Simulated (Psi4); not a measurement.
# wB97X/def2-TZVPPD (core potential) run of AgI (SMILES [Ag][I])

Aim: the energy change on altering one bond length of AgI at wB97X/def2-TZVPPD (core potential), from 2 runs. 

The results are computed with Psi4 1.11.

2 further runs of the same task are left out: 2 set aside as unsound or not needed.

### Step 1. The molecule

The species is AgI (2 atoms), meant as a singlet with charge 0. SMILES: `[Ag][I]`. The bond length is the measured one.

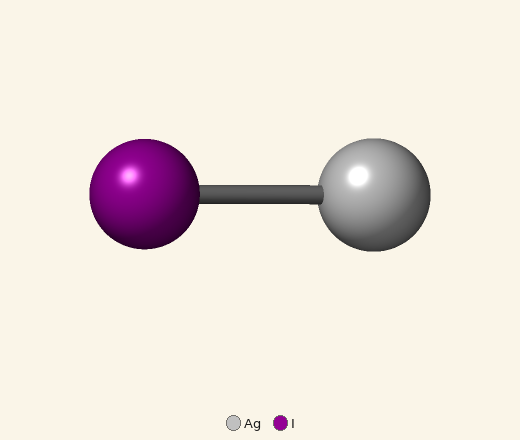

The structure, seen from a chosen angle (silver light grey, iodine purple).

### Step 2. A single-point energy at wB97X/def2-TZVPPD (core potential)

Input file run.py:

```python
import numpy as np
from ase.calculators.psi4 import Psi4
from ase import Atoms

a = Atoms(['Ag', 'I'], positions=[
    [0.000000, 0.000000, 0.000000],
    [0.000000, 0.000000, 2.544621],
])
calc = Psi4(atoms=a, method='wb97x', basis='def2-TZVPPD', memory='1600MB', num_threads=1, charge=0, multiplicity=1, label='psi4-calc')
calc.psi4.set_options({'puream': True, 'e_convergence': 1e-09, 'd_convergence': 1e-08, 'scf_type': 'pk', 'dft_radial_points': 99, 'dft_spherical_points': 590})
a.calc = calc

print(f'energy: {a.get_potential_energy():.6f} eV')
```

Command:

```console
python run.py
```

psi4-calc.dat:

```text
[...]
    !!!  WARNING: ECP capability is in beta. Please check occupations closely.  !!!
[...]
  Running in c1 symmetry.
[...]
  Nuclear repulsion =   98.780594465050001
[...]
  Multiplicity = 1
[...]
  Nalpha       = 22
  Nbeta        = 22
[...]
    Number of basis functions: 115
[...]
   @RKS iter   1:  -444.14718765431866   -2.09274e+00   1.00477e-02 DIIS/ADIIS
[...]
   @RKS iter  15:  -444.81480965628919   -3.64935e-11   9.80402e-09 DIIS
[...]
    Orbital Energies [Eh]
    ---------------------
    Doubly Occupied:
       1A     -6.903170     2A     -4.933263     3A     -4.926149
       4A     -4.926149     5A     -3.879042     6A     -2.482085
       7A     -2.478014     8A     -2.478014     9A     -1.989537
      10A     -1.987163    11A     -1.987163    12A     -1.981174
      13A     -1.981172    14A     -0.773824    15A     -0.494083
      16A     -0.486360    17A     -0.486360    18A     -0.475440
      19A     -0.475440    20A     -0.360267    21A     -0.328146
      22A     -0.328146
[...]
  @RKS Final Energy:  -444.81480965628919
   => Energetics <=
    Nuclear Repulsion Energy =             98.7805944650500010
    One-Electron Energy =                -976.8744260973188602
    Two-Electron Energy =                 458.4588228000474146
    DFT Exchange-Correlation Energy =     -25.1798008240677724
    Empirical Dispersion Energy =           0.0000000000000000
    VV10 Nonlocal Energy =                  0.0000000000000000
    Total Energy =                       -444.8148096562891851
[...]
 Multipole Moments:
 ------------------------------------------------------------------------------------
     Multipole            Electronic (a.u.)      Nuclear  (a.u.)        Total (a.u.)
 ------------------------------------------------------------------------------------
 L = 1.  Multiply by 2.5417464519 to convert [e a0] to [Debye]
 Dipole X            :         -0.0000000            0.0000000           -0.0000000
 Dipole Y            :         -0.0000009            0.0000000           -0.0000009
 Dipole Z            :         -7.5064692            5.3769451           -2.1295242
 Magnitude           :                                                    2.1295242
[...]
```

Standard output:

```text
energy: -12104.027495 eV
```

Run time: 20 s. Hardware: 1 thread of Intel Xeon Platinum 8259CL at 2.50GHz (Skylake/Cascade Lake), shared host; peak memory 0.86 GiB.

### Step 3. The distorted shape

Input file job.in:

```
memory 1600 MB

molecule {
  0 1
  Ag
  I 1 R2

  R2 = 5.5982
  symmetry c1
  no_reorient
  no_com
}

set puream true
set e_convergence 1e-09
set d_convergence 1e-08
set scf_type pk
set dft_radial_points 99
set dft_spherical_points 590

e_tot, wfn = energy('wb97x/def2-TZVPPD', return_wfn=True)
```

Command:

```console
psi4 job.in job.out -n 1
```

job.out:

```text
[...]
    !!!  WARNING: ECP capability is in beta. Please check occupations closely.  !!!
[...]
  Running in c1 symmetry.
[...]
  Nuclear repulsion =   44.899999119047195
[...]
  Multiplicity = 1
[...]
  Nalpha       = 22
  Nbeta        = 22
[...]
    Number of basis functions: 115
[...]
   @RKS iter   1:  -444.09617430195556   -2.41589e+00   9.13796e-03 ADIIS/DIIS
[...]
   @RKS iter  23:  -444.67922137753379   -8.93010e-11   6.85438e-09 DIIS
[...]
    Orbital Energies [Eh]
    ---------------------
    Doubly Occupied:
       1A     -6.850265     2A     -4.881123     3A     -4.872781
       4A     -4.872781     5A     -3.949405     6A     -2.550710
       7A     -2.550710     8A     -2.550233     9A     -1.936710
      10A     -1.934425    11A     -1.934425    12A     -1.927527
      13A     -1.927526    14A     -0.706391    15A     -0.550812
      16A     -0.550812    17A     -0.550274    18A     -0.550274
      19A     -0.550059    20A     -0.279226    21A     -0.279226
      22A     -0.260347
[...]
  @RKS Final Energy:  -444.67922137753379
   => Energetics <=
    Nuclear Repulsion Energy =             44.8999991190471945
    One-Electron Energy =                -869.1265977364478204
    Two-Electron Energy =                 404.6710063339628505
    DFT Exchange-Correlation Energy =     -25.1236290940959748
    Empirical Dispersion Energy =           0.0000000000000000
    VV10 Nonlocal Energy =                  0.0000000000000000
    Total Energy =                       -444.6792213775337927
[...]
 Multipole Moments:
 ------------------------------------------------------------------------------------
     Multipole            Electronic (a.u.)      Nuclear  (a.u.)        Total (a.u.)
 ------------------------------------------------------------------------------------
 L = 1.  Multiply by 2.5417464519 to convert [e a0] to [Debye]
 Dipole X            :          0.0000004            0.0000000            0.0000004
 Dipole Y            :          0.0000005            0.0000000            0.0000005
 Dipole Z            :        -17.8114587           11.8293505           -5.9821082
 Magnitude           :                                                    5.9821082
[...]
```

Wall time 21 s (1 thread of Intel Xeon Platinum 8259CL at 2.50GHz (Skylake/Cascade Lake), shared host); peak memory 0.86 GiB.

### Step 4. Summary of results

At wB97X/def2-TZVPPD (core potential):

| quantity | value |
| --- | --- |
| first shape: total energy | -444.81481 Eh |
| first shape: dipole moment | 5.41 D |
| first shape: HOMO energy | -8.93 eV |
| first shape: LUMO energy | -1.17 eV |
| first shape: HOMO–LUMO gap | 7.76 eV |
| distorted shape: total energy | -444.67922 Eh |
| distorted shape: dipole moment | 15.21 D |
| distorted shape: HOMO energy | -7.08 eV |
| distorted shape: LUMO energy | -4.10 eV |
| distorted shape: HOMO–LUMO gap | 2.98 eV |
| energy change with the Ag1–I2 bond stretched from 2.545 to 5.598 Å | 3.690 eV |

**Reading.** One bond (distorted shape) is far stretched, which a spin-restricted single reference describes badly; a broken-symmetry solution may lie lower. With the Ag1–I2 bond stretched from 2.545 to 5.598 Å the energy rises by 3.69 eV (356 kJ/mol). The first shape isn't relaxed at this level, so the change isn't measured from a minimum. A restricted reference can't describe the breaking bond well at this length.
